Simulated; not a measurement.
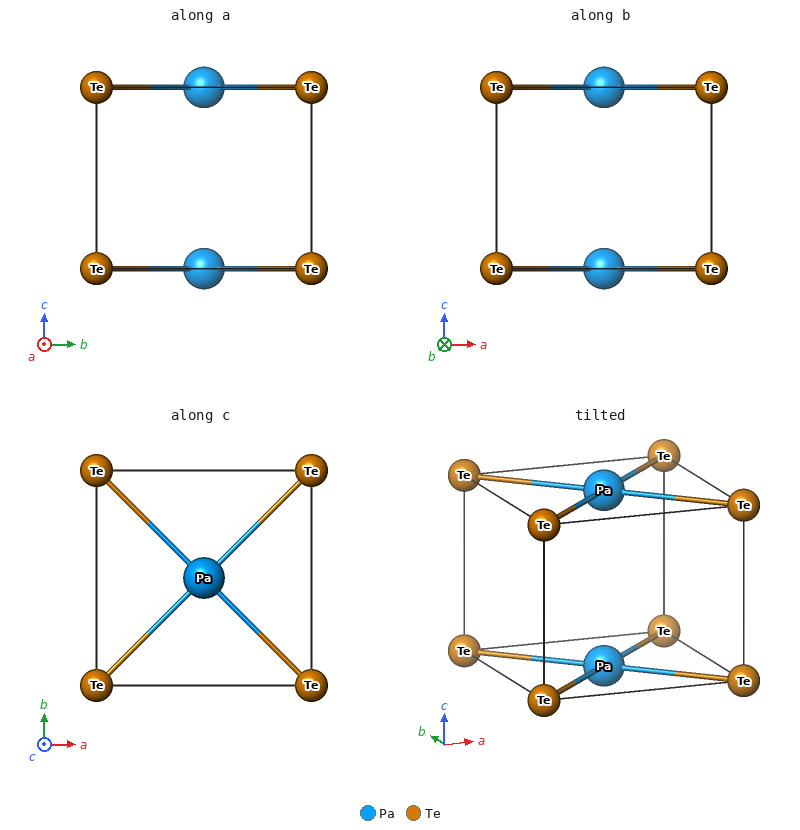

An orthographic ball-and-stick view of the structure, along the a axis, along the b axis, along the c axis and slightly off an axis. The lines enclose the conventional unit cell; boundary atoms appear with their images.

Lattice parameters: a = 4.2138 Å, b = 4.2138 Å, c = 3.5522 Å, α = 90.000°, β = 90.000°, γ = 90.000°.

Question: Express the structure as a CIF with its space group and independent sites.

Answer:
```cif
data_structure
_symmetry_space_group_name_H-M 'P 4/m m m'
_symmetry_Int_Tables_number 123
_cell_length_a 4.2138
_cell_length_b 4.2138
_cell_length_c 3.5522
_cell_angle_alpha 90.000
_cell_angle_beta 90.000
_cell_angle_gamma 90.000
_cell_volume 63.07
loop_
_atom_site_label
_atom_site_type_symbol
_atom_site_symmetry_multiplicity
_atom_site_Wyckoff_symbol
_atom_site_fract_x
_atom_site_fract_y
_atom_site_fract_z
_atom_site_occupancy
Pa1 Pa 1 c 0.5000 0.5000 0.0000 1
Te1 Te 1 a 0.0000 0.0000 0.0000 1
```

The structure was taken from a structure type filled with these elements by a generator (whether the compound takes this form wasn't checked). It was relaxed at fixed volume with DFT PBEsol, scalar-relativistic, plane waves, PAW.

The PBEsol fixed-volume relaxation behind this (4 atoms in its input) took 52 s of wall time on 4 threads of Arm Neoverse V1, with a peak memory of 0.85 GiB. Launch command: `dft run input.yaml --threads 4 --pin off --max-ram 8192MiB --backend cpu --events-out ev --progress --plain --runs-dir out`. The host was shared, and the program was a development build.
